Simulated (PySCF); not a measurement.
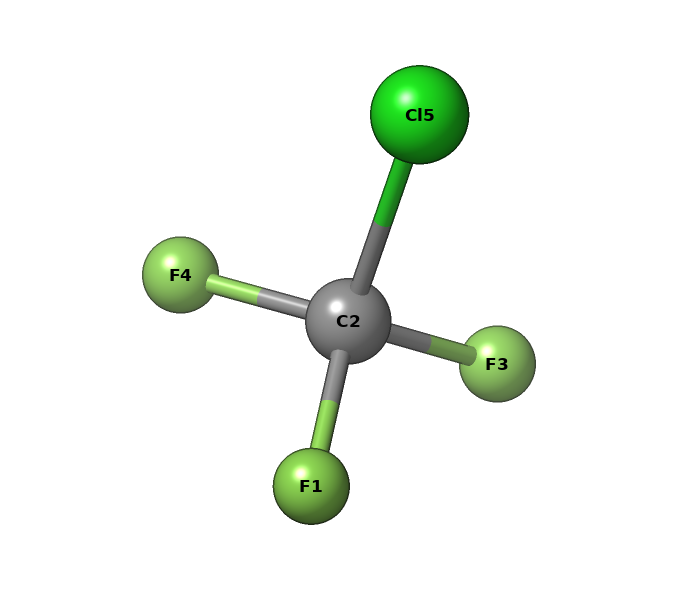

Computed geometry: PBE0-D3(BJ)/def2-TZVP optimisation. No frequency run is at hand to confirm it as a minimum. Properties computed with PBE0/pcJ-2 indirect spin-spin coupling, non-relativistic, gas phase (PySCF 2.14.0). Isotopes: 13C, 19F.

Give the spin–spin coupling constants of these pairs, with the number of bonds between them: F1/C2, C2/F3, C2/F4, F1/F4, F1/F3, F3/F4.

```csv
pair,bonds apart,J (Hz)
"F1, C2",1,−378.0
"C2, F3",1,−378.1
"C2, F4",1,−378.3
"F1, F4",2,−2.4
"F1, F3",2,−2.0
"F3, F4",2,−2.7
```

Density functionals are unreliable for couplings to fluorine, so those rows may be far off.

Cost: the PBE0/pcJ-2 indirect spin-spin coupling run behind this (5 atoms in its input) took 38 s of wall time on 2 threads of Intel Xeon at 2.5 GHz, with a peak memory of 0.92 GiB. The host was shared, so the time is rough.
